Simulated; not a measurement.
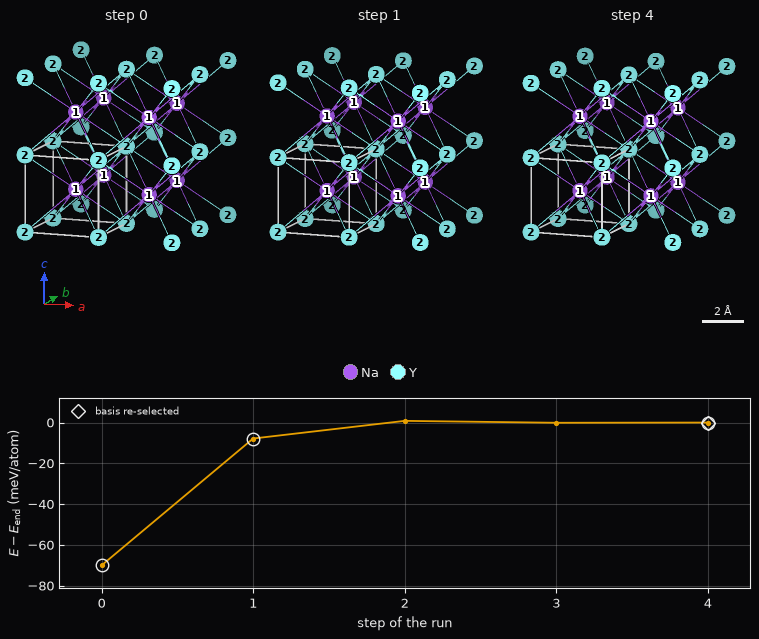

Frames of a relaxation of solid NaY (a generated structure, set up in Pm-3m), marked on the history of the run. Style: ball-and-stick. Shown: the cell of the calculation, repeated 2 × 2 × 2 with one cell outlined, slightly off an axis.

Case: relaxed at 6 GPa.

The calculation used an electronic-structure code, DFT PBEsol, scalar-relativistic, plane waves, PAW.

Input
```yaml
crystal:
  lattice:
    - [3.8727677197, 0.0, 0.0]
    - [0.0, 3.8727677197, 0.0]
    - [0.0, 0.0, 3.8727677197]
  atoms:
    - { symbol: Na, position: [0.5, 0.5, 0.5] }
    - { symbol: "Y", position: [0.0, 0.0, 0.0] }
basis:
  ecutwfc: 420
kpoints:
  mp_grid: { grid: [12, 12, 12] }
hamiltonian:
  xc: pbesol
scf:
  occupations: { method: fermi_dirac, width: 0.15 }
output:
  forces: true
  stress: true
  eigenvalues: true
relax:
  adjacent_minimum: "off"
  f_tol: 0.001
  max_steps: 60
  cell: { stress_tol: 0.02, p_target: 6.0 }
```

Run as
```bash
dft run input.yaml --threads 1 --pin off --max-ram 3072MiB --backend cpu --events-out ev --progress --plain --runs-dir out
```

> What happens along the run?

The atoms keep their places relative to the cell (all moves are under 0.005 Å). Cell: a = b = c 3.873 → 3.739 Å (−3.5 %). Volume −10.0 %. Near-neighbour distances that change, for instance: Na1–Y2 3.354 → 3.238 Å. The space group stays Pm-3m (No. 221). After 3 accepted moves (4 points after the start) the energy has risen by 70.0 meV per atom. With the target pressure of 6 GPa, the enthalpy E + pV changes by −38.9 meV per atom. All forces vanish by symmetry, so only the cell relaxes. Pressure: 2.00 GPa at the start and 6.00 GPa at the end. At 1 point the geometry stayed and the basis and grid were re-selected for the new cell (energy shift of 0.1 meV per atom at most each time). The run took 18 s on 1 thread of Arm Neoverse V2, on a shared host, peak memory 0.44 GiB. From step 0 to 1: volume −9.3 %, energy +62.2 meV per atom. From step 1 to 4: volume −0.8 %, energy +7.8 meV per atom.

```tsv
step	E − E(0), meV/atom	pressure, GPa	volume, Å³/atom	note
0	0.00	2.00	29.043	
1	62.18	5.64	26.346	
2	70.83	6.04	26.108	
3	69.90	6.00	26.133	
4	70.00	6.00	26.133	same geometry, new basis
```
